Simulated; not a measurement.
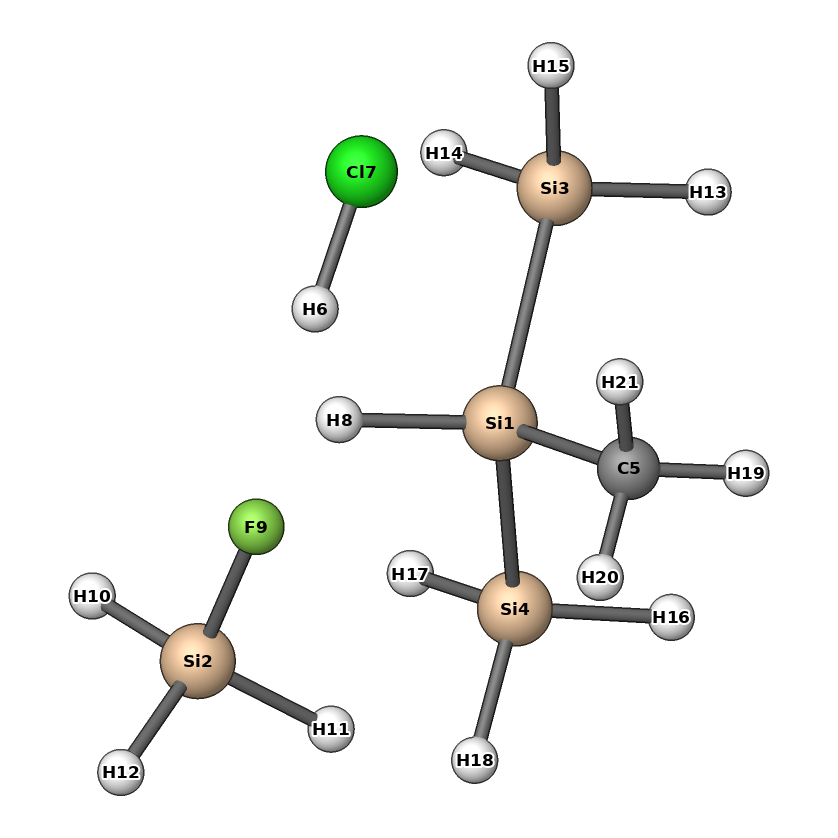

The questions are on Mulliken charges. The computed structure is the end point of a PBE0-D4/def2-TZVP optimisation. No frequency run is at hand to confirm it as a minimum. Level of theory: RKS PBE0-D4/def2-TZVP.

**Which atom carries the highest charge (most positive or least negative)?**

Si2 (0.39 e).

**And the lowest?**

C5 (−0.47 e).

Give the Mulliken charges atom by atom.

| atom | value (e) |
| --- | --- |
| Si1 | 0.07 |
| Si2 | 0.39 |
| Si3 | 0.02 |
| Si4 | 0.02 |
| C5 | −0.47 |
| H6 | 0.28 |
| Cl7 | −0.28 |
| H8 | −0.03 |
| F9 | −0.34 |
| H10 | −0.01 |
| H11 | −0.02 |
| H12 | −0.02 |
| H13 | −0.01 |
| H14 | −0.01 |
| H15 | 0.00 |
| H16 | −0.01 |
| H17 | −0.01 |
| H18 | −0.02 |
| H19 | 0.15 |
| H20 | 0.14 |
| H21 | 0.16 |

Mulliken values depend strongly on the basis set and can even reverse the polarity of a bond.

Time and hardware: the PBE0-D4/def2-TZVP run behind this (21 atoms in its input) took 2.9 min (wall time) on one NVIDIA H100 GPU, with 4 threads of AMD EPYC 7R13. The host and GPU were shared, so the time is rough. The program was a development build.
